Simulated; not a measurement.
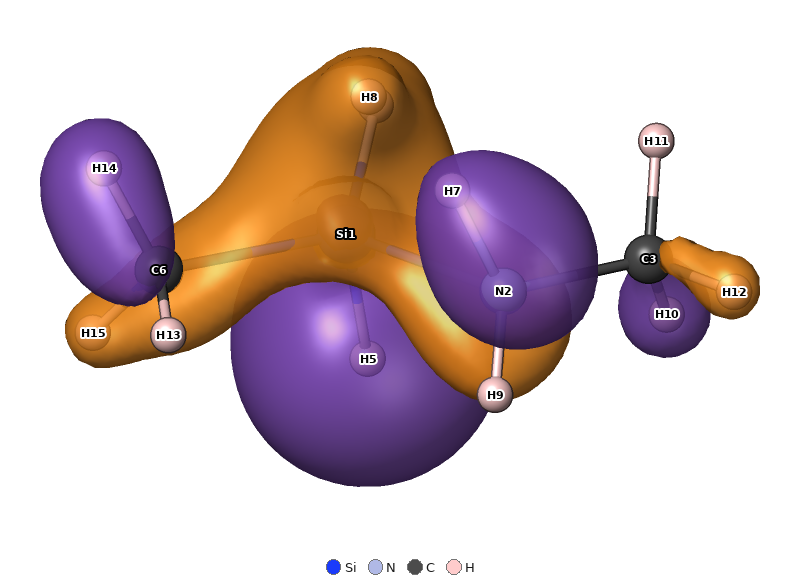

Figure 1: C2H10NSi···H. The HOMO−1 at ±0.1 Å⁻³ᐟ² (orange and purple are the two phases), seen from one side.

A transition-state structure; geometry: PBE0-D4/def2-TZVP.

Theory: RKS PBE0-D4/def2-TZVPP.

```xyz
15

Si   -0.5800    0.5498    0.2577
N     0.5110   -0.7448   -0.5424
C     0.7035   -0.5964   -1.9818
H    -0.5667    1.8731   -0.4118
H    -1.8680   -0.0411   -0.2939
C    -0.8072    0.3977    2.1069
H     1.2809   -0.0960    0.0910
H     1.2741    0.9342    0.6423
H     0.2952   -1.7001   -0.2728
H    -0.2462   -0.6499   -2.5193
H     1.1517    0.3834   -2.1641
H     1.3790   -1.3610   -2.3676
H    -0.3557   -0.5372    2.4537
H    -0.3046    1.2114    2.6304
H    -1.8671    0.3769    2.3720
```

**What is the character of this orbital?**

Its weight (Hirshfeld) is mainly on H5 (about 35 %), Si1 (about 30 %), N2 (about 15 %) and C6 (about 5 %). Its energy is −8.07 eV.

Time and hardware: the PBE0-D4/def2-TZVPP run behind this (15 atoms in its input) needed 1 s of wall time on 8 threads of Intel Xeon 6975P-C. The host was shared, so the time is rough. The program was a development build.
